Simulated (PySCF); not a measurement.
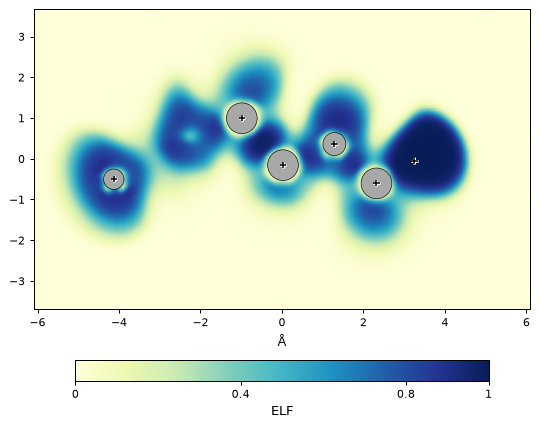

The electron localisation function on a plane through atoms (crosses mark nuclei in the plane; grey discs cover the cores).

These are results of PBE0/pcSseg-1, SCF density, gas phase, non-relativistic (PySCF), not measurements.

Candidates:
A. C$_{4}$H$_{6}$NO$_{2}$ (SMILES C=C([O-])NC(C)=O) (charge −1)
B. C$_{7}$H$_{9}$N (SMILES NCc1ccccc1)
C. C$_{4}$H$_{7}$F$_{3}$O$_{2}$ (SMILES CO[C@H](F)COC(F)F)

Question: Which system is this?

Answer: Candidate C: C$_{4}$H$_{7}$F$_{3}$O$_{2}$ on the plane of atoms O2, C3 and C5, which holds C, O, F and H. C–O (1.36 Å): the ELF peaks at about 0.90 between the atoms; a shared but strongly polarised pair. C–C (1.53 Å): the ELF peaks at about 1 between the atoms: localised, covalent bonding.

Run times: 3 timed runs behind this (PBE0/pcSseg-1 NMR shielding; inputs of 13 to 17 atoms) needed 15 to 53 s of wall time each, on one thread of various AMD EPYC and Intel Xeon processors. The hosts were shared, so the times are rough.
